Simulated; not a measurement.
Single-point calculation, with input and output: Ta3N

The run: single-point calculation of Ta3N (P6₃/mmc, 8 atoms in the cell). Method and program: DFT PBE, scalar-relativistic, plane waves, PAW, spin-polarised.

The structure was made by swapping elements on the sites of another compound; it need not be a known phase. It belongs to a series of runs on one base structure; here: Na3As type (P6_3/mmc, No. 194). Figures and captions count atoms from 1; the log counts them from 0 in places.

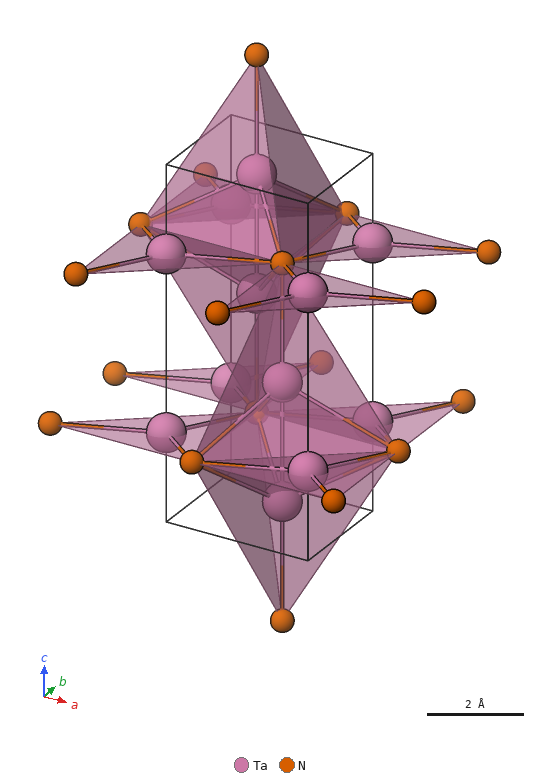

The structure (polyhedral view of the cell of the calculation, seen slightly off an axis; polyhedra are completed across the faces of the cell).

**Summary**

```tsv
quantity	value
outcome	converged
space group (tolerance 0.01 Å)	P6₃/mmc (194)
electrons treated	88
free energy	−60355.3809 eV
Fermi energy	17.062 eV
gap on the k-point mesh	none (metallic)
net moment of the cell	0.00 μB
integrated absolute moment	0.00 μB
pressure	−6.12 GPa
largest force (length of the vector)	4.041 eV/Å
hardware	1 thread of Intel Xeon (Granite Rapids), 192 GiB of memory available, shared host
wall time	17 s
peak memory	0.58 GiB
```

**Notes**

Warnings of the run: some starting moments were not kept. Spin–orbit coupling is left out, which matters for Ta. The cell is under a tension of 6.1 GPa at this level, so it is not at its equilibrium volume.

**Input**
```yaml
crystal:
  lattice:
    - [4.4016448787, 0.0, 0.0]
    - [-2.2008224393, 3.8119362834, 0.0]
    - [0.0, 0.0, 7.689782289]
  atoms:
    - { symbol: Ta, position: [0.0, 0.0, 0.25], spin: 1.0 }
    - { symbol: Ta, position: [0.0, 0.0, 0.75], spin: 1.0 }
    - { symbol: Ta, position: [0.3333333333, 0.6666666667, 0.5833], spin: 1.0 }
    - { symbol: Ta, position: [0.6666666667, 0.3333333333, 0.0833], spin: 1.0 }
    - { symbol: Ta, position: [0.3333333333, 0.6666666667, 0.9167], spin: 1.0 }
    - { symbol: Ta, position: [0.6666666667, 0.3333333333, 0.4167], spin: 1.0 }
    - { symbol: "N", position: [0.3333333333, 0.6666666667, 0.25] }
    - { symbol: "N", position: [0.6666666667, 0.3333333333, 0.75] }
basis:
  ecutwfc: 420
kpoints:
  mp_grid: { grid: [6, 6, 4] }
hamiltonian:
  xc: pbe
scf:
  occupations: { method: gaussian, width: 0.1 }
  lower_state_search: "off"
output:
  forces: true
  stress: true
  eigenvalues: true
  populations: true
magnetization:
  spin_polarized: true
```

Launched with:
```bash
dft run input.yaml --threads 1 --pin off --max-ram 2560MiB --backend cpu --events-out ev --progress --plain --runs-dir out
```

**What the program printed**
```
Engine: dft, x86_64-unknown-linux-gnu
Pseudopotentials: kind: paw
Pseudopotential: Ta, paw, valence charge 13, recommended cutoff 420 eV (normal), Ta.paw
Pseudopotential: N, paw, valence charge 5, recommended cutoff 420 eV (normal), N.paw
Functional definition: PBE
  parameter kappa = 0.804
  parameter beta = 0.06672455060314922
  exchange = pbe_x(kappa = kappa, mu = beta*pi^2/3)
  correlation = pbe_c(beta = beta)
Crystal: 8 atoms, lattice volume = 129.025 Å³
Basis set: ecut = 420 eV, 2539 PW (Γ), exchange–correlation on 60×60×108 points (8 copies of the dense FFT grid, shifted against one another)
Bands: 57, of which v1, the nominal top of the filled ones, is band 44 counted from 1 (43 counted from 0)
Symmetry: 24 space group operations
Space group: P63/mmc (ITA 194), of the structure as read, at distance tolerance 5.1e-5 Å
Magnetic group: BNS 194.263 (UNI 1493), of the structure as read, at distance tolerance 5.1e-5 Å
k-points: 21 of 144
Non-local potential: Ta, projectors of the file, l = 0: 3, l = 1: 2, l = 2: 2, l = 3: 1
Non-local potential: N, projectors of the file, l = 0: 2, l = 1: 2, l = 2: 1
PAW form: soft (Blöchl's): semilocal exchange-correlation on the pseudo side does not see the compensation charge
PAW one-centre angular grid: Ta, 590 points (default); XC on 64 Gauss nodes
PAW one-centre angular grid: N, 110 points (default); XC on 64 Gauss nodes
Initial density: superposition of atomic densities (chi_scale 0.1, normalization cell, long waves kept (reshape's long-wave potential 0.00 eV rms))
Starting moments: Σ|m| = 6 μB on 6 of 8 sites
Initial wavefunctions: pseudopotential atomic-orbital guess
Functional: x = pbe(κ = 0.804, μ = 0.2195149727645171), c = pbe(β = 0.06672455060314922)
SCF iter   1: F=—  HF=-60358.969452 eV  |F-HF|=—  |Δ(HF+E_count)|=         —  Δρ=7.26e-2 (↑6.75e-2 ↓7.26e-2)  dr2=2.77e1  dr2_m=1.72e0  M=1.176 μB ∫|m|=1.216 μB  β_m=0.30  ethr=3.10e-3  ⟨swp⟩=5.4  Hψ=9081  notcnv=0
preconditioner: auto → Kerker (q_TF=auto, 2.560 Å⁻¹)  [metal: Δε(μ)=0.036 eV  Ē_g=5.787 eV  σ=0.100 eV  W_gap=0.20  n_scr=36 (ndim 8)  ℏωp=20.7 eV  f_vac=0.000  D(μ)=4.26/eV (n_scr^D=34)]
spin=Collinear: Kerker preconditioning applied to the charge; magnetization (m = ρ↑ − ρ↓) channel mixes plain (no charge-response kernel on spin).
SCF iter   2: F=—  HF=-60355.571330 eV  |F-HF|=—  |Δ(HF+E_count)|=    3.40e0  Δρ=3.67e-2 (↑3.67e-2 ↓3.51e-2)  dr2=3.62e0  dr2_m=9.15e-1  M=0.895 μB ∫|m|=0.941 μB  β_m=0.30  ethr=3.10e-3  ⟨swp⟩=3.0  Hψ=4193  notcnv=0  defer=214
SCF iter   3: F=—  HF=-60355.299807 eV  |F-HF|=—  |Δ(HF+E_count)|=   2.72e-1  Δρ=2.58e-2 (↑2.58e-2 ↓2.27e-2)  dr2=7.24e-1  dr2_m=5.03e-1  M=0.620 μB ∫|m|=0.682 μB  β_m=0.30  ethr=3.10e-3  ⟨swp⟩=2.3  Hψ=3375  notcnv=0  defer=228
SCF iter   4: F=—  HF=-60355.287623 eV  |F-HF|=—  |Δ(HF+E_count)|=   1.22e-2  Δρ=1.67e-2 (↑1.47e-2 ↓1.67e-2)  dr2=1.96e-1  dr2_m=2.64e-1  M=0.491 μB ∫|m|=0.549 μB  β_m=0.30  ethr=8.22e-4  ⟨swp⟩=2.8  Hψ=3859  notcnv=0  defer=252
SCF iter   5: F=—  HF=-60355.317199 eV  |F-HF|=—  |Δ(HF+E_count)|=   2.96e-2  Δρ=1.15e-2 (↑1.15e-2 ↓1.12e-2)  dr2=3.53e-2  dr2_m=1.43e-1  M=0.376 μB ∫|m|=0.425 μB  β_m=0.30  ethr=2.23e-4  ⟨swp⟩=2.1  Hψ=3249  notcnv=0  defer=252
SCF iter   6: F=—  HF=-60355.341145 eV  |F-HF|=—  |Δ(HF+E_count)|=   2.39e-2  Δρ=8.22e-3 (↑8.11e-3 ↓8.22e-3)  dr2=5.08e-3  dr2_m=7.78e-2  M=0.289 μB ∫|m|=0.334 μB  β_m=0.30  ethr=4.01e-5  ⟨swp⟩=2.0  Hψ=3027  notcnv=0  defer=245
SCF iter   7: F=—  HF=-60355.357409 eV  |F-HF|=—  |Δ(HF+E_count)|=   1.63e-2  Δρ=6.06e-3 (↑6.06e-3 ↓5.93e-3)  dr2=5.23e-4  dr2_m=4.24e-2  M=0.226 μB ∫|m|=0.265 μB  β_m=0.30  ethr=5.77e-6  ⟨swp⟩=2.0  Hψ=2897  notcnv=0  defer=245
Mixer restart at iter 7: flushing history
spin-set hold released at iteration 7 (site moments contracting): the magnetisation degrees of freedom join the quasi-Newton model from the next iteration; the mixer history was flushed
SCF iter   8: F=—  HF=-60355.367093 eV  |F-HF|=—  |Δ(HF+E_count)|=   9.68e-3  Δρ=4.47e-3 (↑4.47e-3 ↓4.40e-3)  dr2=3.30e-4  dr2_m=2.32e-2  M=0.177 μB ∫|m|=0.211 μB  β_m=0.65  ethr=5.95e-7  ⟨swp⟩=2.0  Hψ=2844  notcnv=0  defer=245
SCF iter   9: F=—  HF=-60355.380589 eV  |F-HF|=—  |Δ(HF+E_count)|=   1.35e-2  Δρ=3.94e-4 (↑3.94e-4 ↓3.19e-4)  dr2=9.35e-5  dr2_m=1.38e-4  M=0.025 μB ∫|m|=0.037 μB  β_m=0.82  ethr=3.75e-7  ⟨swp⟩=2.7  Hψ=4200  notcnv=0  defer=245
SCF iter  10: F=—  HF=-60355.380821 eV  |F-HF|=—  |Δ(HF+E_count)|=   2.32e-4  Δρ=2.19e-4 (↑1.39e-4 ↓2.19e-4)  dr2=8.33e-5  dr2_m=2.90e-5  M=0.011 μB ∫|m|=0.017 μB  β_m=0.91  ethr=1.06e-7  ⟨swp⟩=2.0  Hψ=3949  notcnv=0  defer=245
SCF iter  11: F=—  HF=-60355.380876 eV  |F-HF|=—  |Δ(HF+E_count)|=   5.48e-5  Δρ=9.82e-5 (↑9.82e-5 ↓5.04e-5)  dr2=2.22e-5  dr2_m=2.70e-6  M=0.003 μB ∫|m|=0.005 μB  β_m=0.88  ethr=9.46e-8  ⟨swp⟩=2.0  Hψ=2989  notcnv=0  defer=245
SCF iter  12: F=—  HF=-60355.380879 eV  |F-HF|=—  |Δ(HF+E_count)|=   2.50e-6  Δρ=3.26e-5 (↑2.34e-5 ↓3.26e-5)  dr2=6.88e-6  dr2_m=2.99e-7  M=0.001 μB ∫|m|=0.002 μB  β_m=0.74  ethr=2.53e-8  ⟨swp⟩=2.0  Hψ=2984  notcnv=0  defer=245
iter 13 did not close the SCF: its close was put off for a magnetic moment that had not settled (scf_convergence_deferred on its scf_iter line)
SCF iter  13: F=-60355.380878 eV  HF=-60355.380878 eV  |F-HF|=4.12e-9  |Δ(HF+E_count)|=   4.28e-7  Δρ=8.20e-6 (↑6.70e-6 ↓8.20e-6)  dr2=9.19e-8  dr2_m=5.82e-8  M=-0.000 μB ∫|m|=0.001 μB  β_m=0.87  ethr=1.14e-10  ⟨swp⟩=11.0  Hψ=12053  notcnv=0
iter 14 did not close the SCF: its close was put off for a magnetic moment that had not settled (scf_convergence_deferred on its scf_iter line)
SCF iter  14: F=-60355.380878 eV  HF=-60355.380878 eV  |F-HF|=8.22e-10  |Δ(HF+E_count)|=   1.01e-7  Δρ=1.32e-6 (↑1.00e-6 ↓1.32e-6)  dr2=2.75e-9  dr2_m=1.35e-9  M=-0.000 μB ∫|m|=0.000 μB  β_m=0.94  ethr=1.04e-10  ⟨swp⟩=2.0  Hψ=8073  notcnv=0
iter 15 did not close the SCF: its close was put off for a magnetic moment that had not settled (scf_convergence_deferred on its scf_iter line)
SCF iter  15: F=-60355.380878 eV  HF=-60355.380878 eV  |F-HF|=8.73e-11  |Δ(HF+E_count)|=   3.83e-9  Δρ=3.33e-7 (↑3.19e-7 ↓3.33e-7)  dr2=1.22e-10  dr2_m=1.13e-10  M=0.000 μB ∫|m|=0.000 μB  β_m=0.97  ethr=3.13e-12  ⟨swp⟩=1.0  Hψ=6178  notcnv=0
SCF iter  16: F=-60355.380878 eV  HF=-60355.380878 eV  |F-HF|=5.09e-11  |Δ(HF+E_count)|=  2.40e-10  Δρ=9.11e-8 (↑9.11e-8 ↓8.28e-8)  dr2=1.18e-12  dr2_m=8.82e-12  M=0.000 μB ∫|m|=0.000 μB  ethr=1.00e-12  ⟨swp⟩=1.0  Hψ=5462  notcnv=0
WARN: the starting moments were not kept: the SCF closed with an absolute magnetisation of 1.7e-5 μB, where they sum to 6 μB in size (6 sites). That is at most 0.1 of that sum. Measured as dr2_m measures the in/out step, that magnetisation stands 1.0e-11 eV from none, at or under the dr2_threshold of 1.0e-7 eV: it is no larger than a step whose dr2_m would equal this threshold. The system may hold no moment; this SCF shows only that its start led to no more than that. To try another start: raise the starting moments (crystal.atoms[].spin, magnetization.per_species, magnetization.initial_magnetization, or on a non-collinear deck that types none of these the spinor_matrix: blocks that start its atoms; where the total moment is fixed, keep their sum and leave initial_magnetization as it is; typed ones take the place of any that the run laid by itself, positive ones on a crystal's lanthanoids without a Hubbard term where scf.initial_density.shell_occupations: [] is typed) or, if the notice of its spin-set hold's release reads "site moments contracting" or "site moments show no strong build", lengthen the hold (scf.mixing.spin_hold: { on: { confirm: 4 } }). Each may lead to a state that holds a moment. A second SCF, from the converged charge density, with the starting moments and any scf.initial_density.shell_occupations laid on it anew, would have followed, and was not run: the deck does not ask for one (magnetization.retry_lost_moments is false, the default). To let it run, set magnetization.retry_lost_moments: true and run the deck again, where that key's refused combinations let it; where memory then withholds it, that run's warning says so.
SCF 1 converged in 16 iterations: F = -60355.380878 eV  dr2 = 1.18e-12
  greatest PAW one-centre occupation: 0.999 electrons in one spin orbital (limit 2), on the Ta atom at site 5 (counted from 0), in its partial waves of l = 0
```

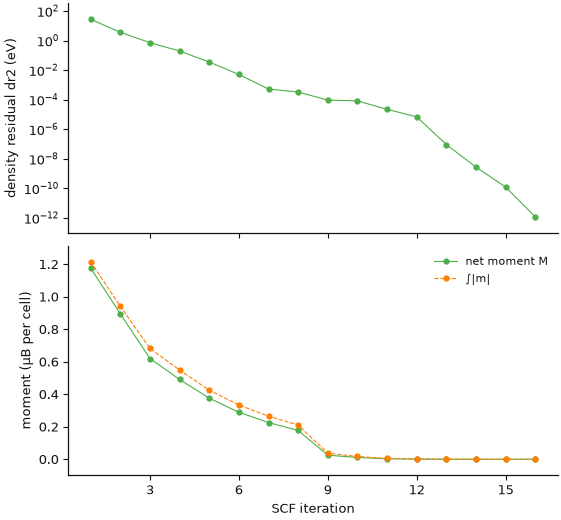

Convergence of the self-consistent field: density residual dr2 and magnetic moment against the SCF iteration. The residual falls at every step. The net moment goes from 1.2 to 0.0 μB per cell, and ∫|m| falls to zero.

```
SCF converged after 16 iterations
Magnetization: 0.0000 μB (44.0000 up, 44.0000 down)
Absolute magnetization: 0.0000 μB (∫|ρ↑−ρ↓|, with the PAW one-centre terms)
Spin contamination: 0.0000 ħ² per cell (⟨S²⟩ above its minimum at these occupations)
Per-site moments (μB) at R_I (Å): [(2.4519915707750268e-6, 1.0482824779338826), (2.451991570817779e-6, 1.0482824779338826), (-8.592443399876732e-7, 1.0572393302310263), (-8.592443401458335e-7, 1.0572393302310263), (-8.592443399735222e-7, 1.0572393302310263), (-8.592443401581399e-7, 1.0572393302310261), (7.217207843917373e-7, 1.0482824779338826), (7.2172078420169e-7, 1.0482824779338826)]
Free energy (F): -60355.380878 eV
Harris-Foulkes:  -60355.380878 eV  (|F-HF|=5.09e-11)
Internal energy: -60355.357192 eV  (E = F + TS)
E sigma→0 (E₀):  -60355.369035 eV
Entropy (-TS):   -0.023686 eV (-2.961 meV/atom)
Fermi energy:    17.062137 eV
--- Per-component energies (eV) ---
  E_band       = -707.446316
  E_kinetic    = 2436.036490
  E_local      = -3912.374335  (includes V_loc(G=0)·N_el)
  E_nonlocal   = 183.434009
  E_hartree    = 1332.638237
  E_xc         = -1424.256935
  E_vxc        = -1368.319511  (∫ρ·V_xc dr)
  E_paw        = -50630.975808  (= ΣΔE_a)
  E_vpaw       = -711.500479  (= ΣTr[D̂ρ^β])
  E_aug_tail   = 0.001051  (compensation charges beyond the density's cutoff)
  E_ewald      = -8339.859902
  E_smearing   = -0.023686  (= −TS)
  E_closure    = 0.000000  (closes the sum)
  Σ components = -60355.380878   (vs F -60355.380878, Δ=0.00e0)
--- Forces (eV/Å), atoms counted from 1 ---
  atom   1  Ta     0.00000000    -0.00000000    -0.00000000
  atom   2  Ta    -0.00000000     0.00000000     0.00000000
  atom   3  Ta     0.00000000    -0.00000000    -4.04075750
  atom   4  Ta    -0.00000000     0.00000000    -4.04075750
  atom   5  Ta     0.00000000    -0.00000000     4.04075750
  atom   6  Ta    -0.00000000     0.00000000     4.04075750
  atom   7  N      0.00000000    -0.00000000     0.00000000
  atom   8  N     -0.00000000     0.00000000    -0.00000000
  max |Σ_I F_I| component: 4.63e-18 eV/Å
--- Stress (GPa, compression-positive) ---
       -4.941603      -0.000000       0.000000
       -0.000000      -4.941603       0.000000
        0.000000       0.000000      -8.468226
  P = ⅓ Tr σ = -6.1171 GPa (-61.171 kbar)
--- Band table (eV; the first three rows and the last of 42) ---
  k-point 0 ↑: bands = ["-51.0034", "-51.0002", "-50.6151", "-50.5379", "-50.5325", "-50.4515", "-17.7097", "-17.7097", "-17.6945", "-17.6324", "-17.6324", "-17.5679", "-17.5415", "-17.5214", "-17.2665", "-17.2665", "-17.1644", "-17.1644", "-16.8551", "-16.8551", "-16.8355", "-16.8355", "-16.6865", "-16.5247", "2.3385", "2.6888", "11.1336", "11.5440", "11.5440", "11.6885", "12.3589", "12.3589", "12.7697", "14.4167", "14.4167", "14.6722", "14.7218", "14.7218", "15.2419", "15.2419", "15.7568", "16.2719", "16.3766", "16.3766", "16.4408", "18.1001", "18.1001", "19.1525", "19.5084", "19.5084", "19.6823", "19.6823", "20.1704", "20.2131", "20.2131", "20.8073", "20.8073"]
  k-point 1 ↑: bands = ["-51.0030", "-51.0007", "-50.6092", "-50.5664", "-50.5035", "-50.4580", "-17.7000", "-17.7000", "-17.6803", "-17.6458", "-17.6458", "-17.5974", "-17.5290", "-17.5211", "-17.2500", "-17.2500", "-17.1784", "-17.1784", "-16.8515", "-16.8515", "-16.8378", "-16.8378", "-16.6617", "-16.5475", "2.3991", "2.6481", "11.0254", "11.3848", "11.6424", "11.6424", "12.2113", "12.2113", "13.0935", "14.4376", "14.4376", "14.7333", "15.0165", "15.0165", "15.0431", "15.0431", "15.3954", "15.9279", "16.1210", "16.1210", "17.8465", "18.3524", "18.3524", "19.3036", "19.3036", "19.3633", "19.9201", "19.9201", "20.0346", "20.3825", "20.3825", "20.6284", "20.8354"]
  k-point 2 ↑: bands = ["-51.0018", "-51.0018", "-50.5922", "-50.5922", "-50.4763", "-50.4763", "-17.6747", "-17.6747", "-17.6747", "-17.6747", "-17.6432", "-17.6432", "-17.5219", "-17.5219", "-17.2131", "-17.2131", "-17.2131", "-17.2131", "-16.8440", "-16.8440", "-16.8440", "-16.8440", "-16.6036", "-16.6036", "2.5336", "2.5336", "11.0345", "11.0345", "11.9035", "11.9035", "11.9035", "11.9035", "13.8248", "13.8248", "14.6761", "14.6761", "14.6761", "14.6761", "15.5713", "15.5713", "15.5713", "15.5713", "15.8766", "15.8766", "18.8590", "18.8590", "18.8590", "18.8590", "19.3047", "19.3047", "19.8462", "19.8462", "20.3159", "20.3159", "20.3159", "20.3159", "21.1788"]
  k-point 20 ↓: bands = ["-50.9940", "-50.9940", "-50.5847", "-50.5847", "-50.4919", "-50.4919", "-17.8665", "-17.8665", "-17.7782", "-17.7782", "-17.6894", "-17.6894", "-17.3337", "-17.3337", "-17.2947", "-17.2947", "-16.9794", "-16.9794", "-16.9771", "-16.9771", "-16.7881", "-16.7881", "-16.5438", "-16.5438", "2.8349", "2.8349", "11.4905", "11.4905", "11.5343", "11.5343", "12.9397", "12.9397", "13.9019", "13.9019", "14.1130", "14.1130", "15.9181", "15.9181", "15.9837", "15.9837", "16.0515", "16.0515", "16.8078", "16.8078", "17.2321", "17.2321", "17.7485", "17.7485", "19.0742", "19.0742", "19.4501", "19.4501", "19.7457", "19.7457", "20.1331", "20.1331", "20.2807"]
--- Löwdin populations: 8 sites ---
  site symbol       q [e]    m [muB]
     0     Ta     12.5350     0.0000
     1     Ta     12.5350     0.0000
     2     Ta     12.7608    -0.0000
     3     Ta     12.7608    -0.0000
     4     Ta     12.7608    -0.0000
     5     Ta     12.7608    -0.0000
     6      N      5.6900     0.0000
     7      N      5.6900     0.0000
  spilling = 0.005760 (of n_electrons = 88.000000)
```

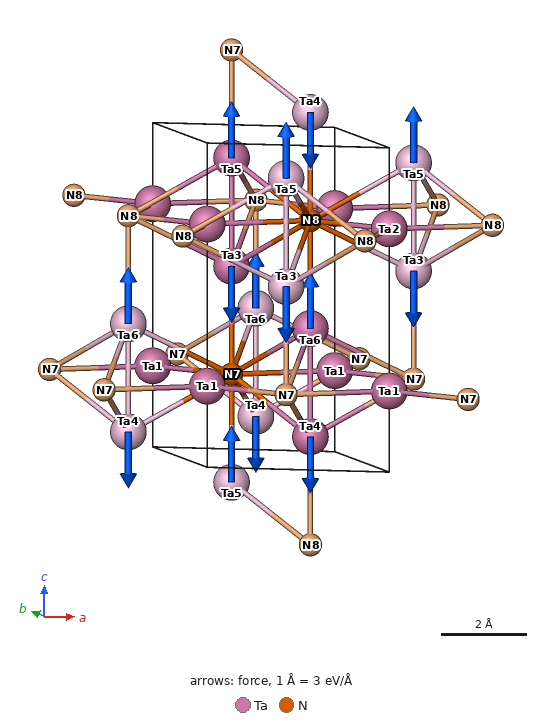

Forces on the atoms as blue arrows (ball-and-stick view of the cell of the calculation, seen slightly off an axis; neighbours outside the cell are drawn fainter; atoms are numbered from 1 in the order of the input). The largest act on Ta3, Ta4, Ta5, Ta6 (4.04 eV/Å). The geometry is not a stationary point of this energy.

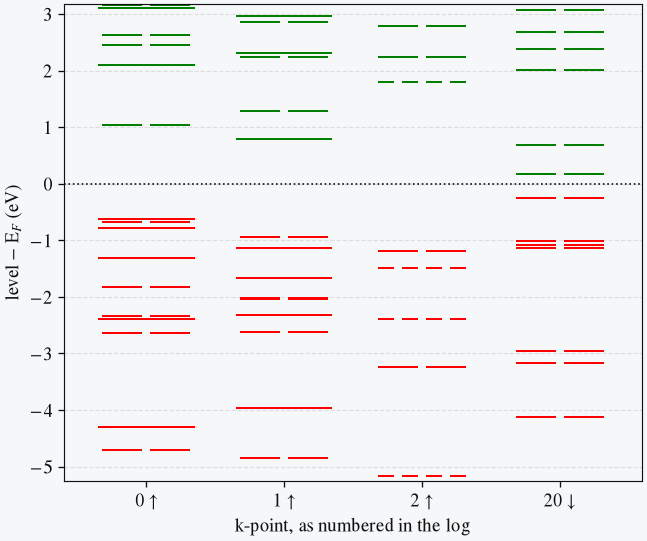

Kohn–Sham levels near the Fermi level (dotted) at the few k-points that the log prints; levels within 0.02 eV of each other stand side by side. The system is metallic on the full mesh.
